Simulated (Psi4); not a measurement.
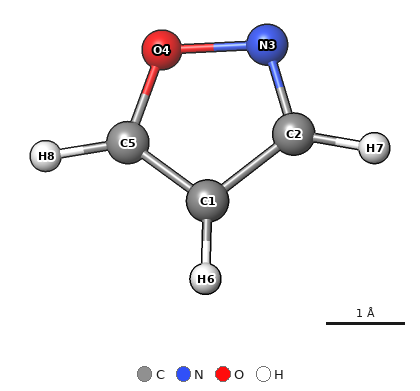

The structure as given in the input (ball-and-stick view, seen at a tilt; atoms are numbered from 1 in the order of the input).

**Single-point calculation of C3H3NO**

The run: single-point calculation of C3H3NO (isoxazole). Method and program: wB97M-V/def2-SVP, RKS (Psi4 1.11).

The geometry comes from this level: PBE0-D4/def2-TZVP.

The input (c3h3no.json)
```
{
  "schema_name": "qcschema_input",
  "schema_version": 1,
  "molecule": {
    "schema_name": "qcschema_molecule",
    "schema_version": 2,
    "symbols": ["C", "C", "N", "O", "C", "H", "H", "H"],
    "geometry": [-0.84765555, 0.61212009, 1.04035092, 1.75818229, 0.00801244, 1.06848895, 2.49398495, -1.00476738, -1.05034757, 0.38134673, -1.10057649, -2.55190506, -1.57508672, -0.13929171, -1.29075853, -1.97797633, 1.45869849, 2.50422727, 3.12273463, 0.27750628, 2.56277098, -3.35552999, -0.11172061, -2.28282695],
    "molecular_charge": 0,
    "molecular_multiplicity": 1,
    "fix_symmetry": "c1"
  },
  "driver": "energy",
  "model": {
    "method": "wb97m-v",
    "basis": "def2-SVP"
  },
  "keywords": {
    "puream": true,
    "e_convergence": 1e-09,
    "d_convergence": 1e-08,
    "scf_type": "pk",
    "dft_radial_points": 99,
    "dft_spherical_points": 590
  }
}
```

Hardware: 1 thread of Intel Xeon (Granite Rapids), 64 GiB of memory available, shared host.

Launch command:
```bash
psi4 --qcschema c3h3no.json -n 1 --memory 2200MB
```

Log
```
Psi4 1.11 release

   => Loading Basis Set <=

    Name: DEF2-SVP
    Role: ORBITAL
    Keyword: BASIS

         ---------------------------------------------------------
                                   SCF
                              RKS Reference
                        1 Threads,   2098 MiB Core
         ---------------------------------------------------------

  ==> Geometry <==

    Molecular point group: c1
    Full point group: C1

    Geometry (in Bohr), charge = 0, multiplicity = 1:

       Center              X                  Y                   Z               Mass
    ------------   -----------------  -----------------  -----------------  -----------------
         C           -1.294187277038     0.963694397762     1.661935313928    12.000000000000
         C            1.311650562962     0.359586747762     1.690073343928    12.000000000000
         N            2.047453222962    -0.653193072238    -0.428763176072    14.003074004430
         O           -0.065184997038    -0.749002182238    -1.930320666072    15.994914619570
         C           -2.021618447038     0.212282597762    -0.669174136072    12.000000000000
         H           -2.424508057038     1.810272797762     3.125811663928     1.007825032230
         H            2.676202902962     0.629080587762     3.184355373928     1.007825032230
         H           -3.802061717038     0.239853697762    -1.661242556072     1.007825032230

  Running in c1 symmetry.

  Rotational constants: A =      0.33213  B =      0.32580  C =      0.16447 [cm^-1]
  Rotational constants: A =   9956.96473  B =   9767.29171  C =   4930.60812 [MHz]
  Nuclear repulsion =  163.234937957522419

  Charge       = 0
  Multiplicity = 1
  Electrons    = 36
  Nalpha       = 18
  Nbeta        = 18

  ==> Algorithm <==

  SCF Algorithm Type is PK.
  DIIS enabled.
  MOM disabled.
  Fractional occupation disabled.
  Guess Type is SAD.
  Energy threshold   = 1.00e-09
  Density threshold  = 1.00e-08
  Integral threshold = 1.00e-12

  ==> Primary Basis <==

  Basis Set: DEF2-SVP
    Blend: DEF2-SVP
    Number of shells: 39
    Number of basis functions: 85
    Number of Cartesian functions: 90
    Spherical Harmonics?: true
    Max angular momentum: 2

  ==> DFT Potential <==

   => LibXC <=

    Version 7.1.2

   => Composite Functional: WB97M-V <=

    wB97M-V Hyb-GGA Exchange-Correlation Functional

    Deriv               =              1
    GGA                 =           TRUE
    Meta                =           TRUE

    Exchange Hybrid     =           TRUE
    MP2 Hybrid          =          FALSE

   => Exchange-Correlation Functionals <=

    1.0000   wB97M-V exchange-correlation functional

   => Exact (HF) Exchange <=

    0.8500            HF,LR [omega = 0.3000]
    0.1500               HF

   => LibXC Density Thresholds  <==

    XC_HYB_MGGA_XC_WB97M_V:  1.00E-13

   => VV10 Non-Local Parameters <=

    VV10 B              =     6.0000E+00
    VV10 C              =     1.0000E-02

   => Molecular Quadrature <=

    Radial Scheme          =       TREUTLER
    Pruning Scheme         =           NONE
    Nuclear Scheme         =       TREUTLER

    Blocking Scheme        =         OCTREE
    BS radius alpha        =              1
    Pruning alpha          =              1
    Radial Points          =             99
    Spherical Points       =            590
    Total Points           =         438356
    Total Blocks           =           3213
    Max Points             =            256
    Max Functions          =             85
    Weights Tolerance      =       1.00E-15

  ==> Integral Setup <==

  Using in-core PK algorithm.
   Calculation information:
      Number of atoms:                   8
      Number of AO shells:              39
      Number of primitives:             75
      Number of atomic orbitals:        90
      Number of basis functions:        85

      Integral cutoff                 1.00e-12
      Number of threads:                 1

  Performing in-core PK
  Using 20044020 doubles for integral storage.
  We computed 296948 shell quartets total.
  Whereas there are 304590 unique shell quartets.

  Computing range-separated integrals for PK
  We computed 296948 wK shell quartets total.
  Whereas there are 304590 wK unique shell quartets.

  ==> DiskJK: Disk-Based J/K Matrices <==

    J tasked:                  Yes
    K tasked:                  Yes
    wK tasked:                 Yes
    Omega:               3.000E-01
    Memory [MiB]:              398
    Schwarz Cutoff:          1E-12

  Cached 50.0% of DFT collocation blocks in 1.142 [GiB].

  Minimum eigenvalue in the overlap matrix is 1.5108040301E-03.
  Reciprocal condition number of the overlap matrix is 2.6167546214E-04.
    Using symmetric orthogonalization.

  ==> Pre-Iterations <==

  SCF Guess: Superposition of Atomic Densities via on-the-fly atomic UHF (no occupation information).

   -------------------------
    Irrep   Nso     Nmo
   -------------------------
     A         85      85
   -------------------------
    Total      85      85
   -------------------------

  ==> Iterations <==

                        Total Energy        Delta E     RMS |[F,P]|

   @RKS iter SAD:  -245.43310110514727   -2.45433e+02   0.00000e+00
   @RKS iter   1:  -245.67056812863800   -2.37467e-01   4.84236e-03 DIIS/ADIIS
   @RKS iter   2:  -245.72299696040605   -5.24288e-02   3.50981e-03 DIIS/ADIIS
   @RKS iter   3:  -245.76216105721136   -3.91641e-02   1.06537e-03 DIIS/ADIIS
   @RKS iter   4:  -245.76533519684943   -3.17414e-03   2.90311e-04 DIIS/ADIIS
   @RKS iter   5:  -245.76558141936823   -2.46223e-04   7.13316e-05 DIIS
   @RKS iter   6:  -245.76560089654578   -1.94772e-05   2.56002e-05 DIIS
   @RKS iter   7:  -245.76560336778607   -2.47124e-06   5.66115e-06 DIIS
   @RKS iter   8:  -245.76560368946136   -3.21675e-07   1.93806e-06 DIIS
   @RKS iter   9:  -245.76560371648111   -2.70198e-08   7.13140e-07 DIIS
   @RKS iter  10:  -245.76560372158397   -5.10286e-09   1.80852e-07 DIIS
   @RKS iter  11:  -245.76560372205705   -4.73079e-10   7.61245e-08 DIIS
   @RKS iter  12:  -245.76560372208618   -2.91323e-11   4.06472e-08 DIIS
   @RKS iter  13:  -245.76560372209357   -7.38964e-12   6.30307e-09 DIIS
  Energy and wave function converged.

  ==> Post-Iterations <==

   Electrons on quadrature grid:
      Ntotal   =   36.0000010412 ; deviation = 1.041e-06

    Orbital Energies [Eh]
    ---------------------

    Doubly Occupied:

       1A    -19.435179     2A    -14.565078     3A    -10.432058
       4A    -10.398039     5A    -10.372940     6A     -1.282200
       7A     -0.991548     8A     -0.920252     9A     -0.746000
      10A     -0.706776    11A     -0.662677    12A     -0.597580
      13A     -0.560220    14A     -0.526285    15A     -0.502234
      16A     -0.411837    17A     -0.408429    18A     -0.369453

    Virtual:

      19A      0.071992    20A      0.142879    21A      0.148909
      22A      0.167596    23A      0.186606    24A      0.237195
      25A      0.268319    26A      0.331572    27A      0.364241
      28A      0.461716    29A      0.469027    30A      0.488880
      31A      0.561141    32A      0.587477    33A      0.610570
      34A      0.634647    35A      0.668235    36A      0.692575
      37A      0.708932    38A      0.731453    39A      0.794965
      40A      0.804470    41A      0.832744    42A      0.858015
      43A      0.917569    44A      0.963624    45A      1.040019
      46A      1.088546    47A      1.100158    48A      1.158203
      49A      1.251386    50A      1.254581    51A      1.346123
      52A      1.427877    53A      1.491846    54A      1.550655
      55A      1.588047    56A      1.662415    57A      1.705643
      58A      1.781631    59A      1.823650    60A      1.931440
      61A      1.966272    62A      1.966445    63A      1.971680
      64A      2.050332    65A      2.056661    66A      2.125090
      67A      2.231719    68A      2.288968    69A      2.331349
      70A      2.410323    71A      2.416838    72A      2.505417
      73A      2.586745    74A      2.754340    75A      2.758863
      76A      2.805312    77A      2.865257    78A      3.011128
      79A      3.080888    80A      3.092993    81A      3.145151
      82A      3.295681    83A      3.486860    84A      3.589163
      85A      3.764064

    Final Occupation by Irrep:
              A
    DOCC [    18 ]
    NA   [    18 ]
    NB   [    18 ]

  @RKS Final Energy:  -245.76560372209357

   => Energetics <=

    Nuclear Repulsion Energy =            163.2349379575224191
    One-Electron Energy =                -655.6252468366441235
    Two-Electron Energy =                 269.8406443654353097
    DFT Exchange-Correlation Energy =     -23.3571508496829416
    Empirical Dispersion Energy =           0.0000000000000000
    VV10 Nonlocal Energy =                  0.1412116412756995
    Total Energy =                       -245.7656037220936014

Computation Completed

Properties will be evaluated at   0.000000,   0.000000,   0.000000 [a0]

Properties computed using the SCF density matrix

 Multipole Moments:

 ------------------------------------------------------------------------------------
     Multipole            Electronic (a.u.)      Nuclear  (a.u.)        Total (a.u.)
 ------------------------------------------------------------------------------------

 L = 1.  Multiply by 2.5417464519 to convert [e a0] to [Debye]
 Dipole X            :          0.9362474           -1.7646053           -0.8283578
 Dipole Y            :         -0.8825569            1.3282206            0.4456636
 Dipole Z            :         -1.6704793            2.3020241            0.6315448
 Magnitude           :                                                    1.1329791

 ------------------------------------------------------------------------------------

	total time  =        117 seconds =       1.95 minutes

    Psi4 run time: 0:01:56.38
```

File result.json
```
{
 "driver": "energy",
 "model": {
  "method": "wb97m-v",
  "basis": "def2-SVP"
 },
 "success": true,
 "return_result": -245.76560372209357,
 "properties": {
  "calcinfo_nbasis": 85,
  "calcinfo_nmo": 85,
  "calcinfo_nalpha": 18,
  "calcinfo_nbeta": 18,
  "calcinfo_natom": 8,
  "nuclear_repulsion_energy": 163.23493795752242,
  "return_energy": -245.76560372209357,
  "scf_one_electron_energy": -655.6252468366441,
  "scf_two_electron_energy": 269.8406443654353,
  "scf_vv10_energy": 0.14121164127569955,
  "scf_xc_energy": -23.35715084968294,
  "scf_dipole_moment": [-0.828357842356447, 0.44566363046531, 0.6315447819929172],
  "scf_total_energy": -245.76560372209357,
  "scf_iterations": 13
 }
}
```

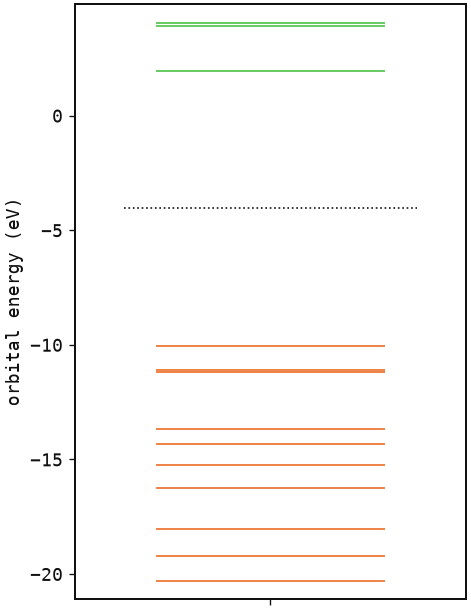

Orbital energies near the frontier; the dotted line parts filled from empty levels, and levels within 0.02 eV of each other stand side by side. Highest filled −10.05 eV, lowest empty 1.96 eV, 12.01 eV apart.

Results in brief

| quantity | value |
| --- | --- |
| outcome | converged |
| total energy | −245.765604 hartree |
| basis functions | 85 |
| HOMO | −10.05 eV |
| LUMO | 1.96 eV |
| dipole moment | 2.88 D |
| wall time | 2 min |
| peak memory | 1.6 GiB |
